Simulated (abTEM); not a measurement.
# Diffracted beams against thickness: ScCu along [001]

ScCu, cubic, space group Pm3̄m (No. 221); a = 3.262 Å. A parallel beam of 200 keV electrons enters along [001]; the intensities behind ever thicker crystals come from a multislice simulation (abTEM), averaged over 3 snapshots of vibrating atoms. Each diffracted beam stands for itself alone; its equivalents by symmetry are as strong.

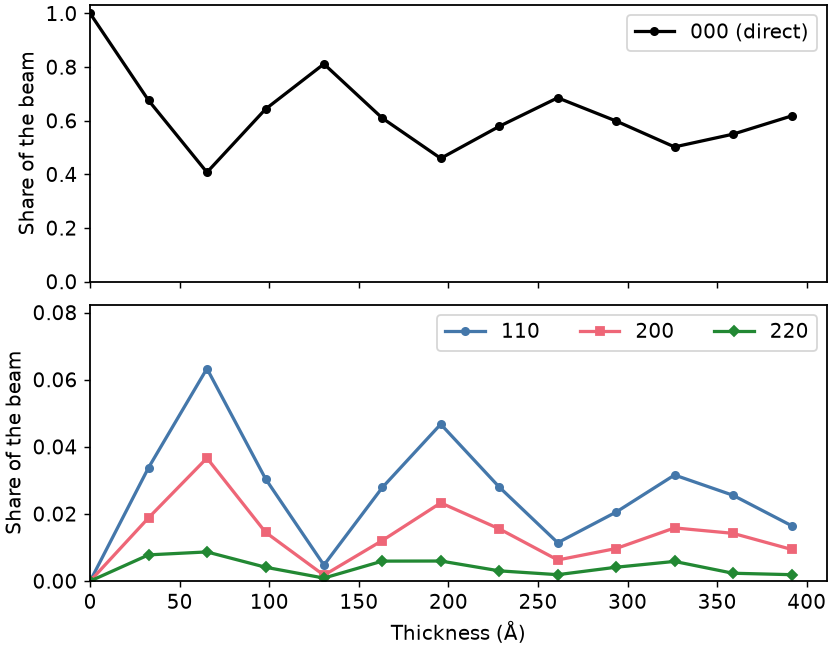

The direct beam falls to 41 % near 65 Å and is back at 81 % near 130 Å. This swing comes from repeated scattering: what leaves the direct beam returns to it further down. The strongest diffracted beam, 110, reaches 6.3 % at 65 Å. The run says nothing on whether this crystal structure is the stable one.

Run time: 16 s on 1 thread of Arm Neoverse V2, shared host (abTEM, diffraction pattern, ScCu).
